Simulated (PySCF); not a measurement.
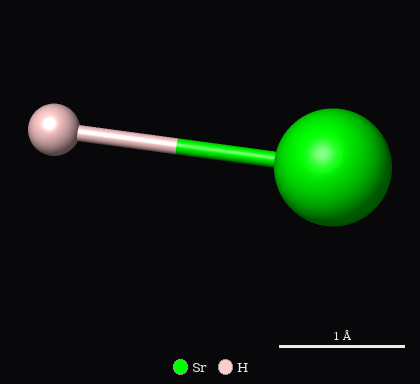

A diatomic species, drawn at its MP2/def2-SVPD bond length. State: charge −1, singlet. Program: PySCF 2.14.0; Sr def2-SVPD with ECP28, H def2-SVPD; scalar-relativistic core potentials.

Give the equilibrium distance, the harmonic wavenumber and the dissociation energy to ground-configuration atoms with BHandHLYP/def2-SVPD; CAM-B3LYP/def2-SVPD; CCSD(T)/def2-SVPD; MP2/def2-SVPD; PBE/def2-SVPD; PBE0/def2-SVPD; PW91/def2-SVPD; SCS-MP2/def2-SVPD.

The species is SrH⁻.

| level | r_e (Å) | ω_e (cm⁻¹) | D_e (eV) |
| --- | --- | --- | --- |
| BHandHLYP/def2-SVPD | 2.296 | 970 | 2.86 |
| CAM-B3LYP/def2-SVPD | 2.299 | 957 | 2.89 |
| CCSD(T)/def2-SVPD | 2.280 | 984 | 3.02 |
| MP2/def2-SVPD | 2.275 | 996 | 2.91 |
| PBE/def2-SVPD | 2.276 | 949 | 3.12 |
| PBE0/def2-SVPD | 2.277 | 971 | 3.04 |
| PW91/def2-SVPD | 2.271 | 954 | 3.13 |
| SCS-MP2/def2-SVPD | 2.283 | 990 | 2.90 |
